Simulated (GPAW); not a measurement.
# Eigenchannels: Sn chain with one atom pushed 0.3 Å aside at constant bond length

The transmission of a Sn chain with one atom pushed 0.3 Å aside at constant bond length is taken apart here into eigenchannels, independent ways through the junction (PBE in GPAW). They are numbered by size at each energy, so that one number can stand for different waves at different energies. The atoms stand where they were built, without relaxation. Spin–orbit coupling is left out. Both spins are treated alike.

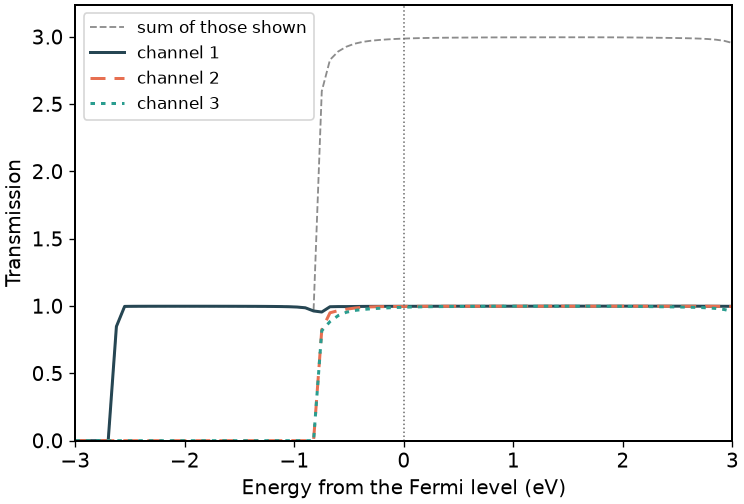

At the Fermi level channel 1, channel 2 and channel 3 pass 1.00, 1.00 and 0.99 of an electron wave for each spin. In this window channel 2 passes more than a tenth only from −0.75 eV on. The leads are straight, evenly spaced chains, which a free chain of such atoms needn't be. Between the leads the chain isn't straight: an atom stands 0.3 Å off the axis.

Unless a measurement is named, the values are calculated.

Measured cost: 52 s on 1 thread of Intel Xeon Platinum 8259CL at 2.50GHz (Skylake/Cascade Lake), shared host (GPAW, transmission, PBE, LCAO, Sn, 11 atoms, k-mesh 1×1×3, basis szp(dzp), transverse mesh 1×1).
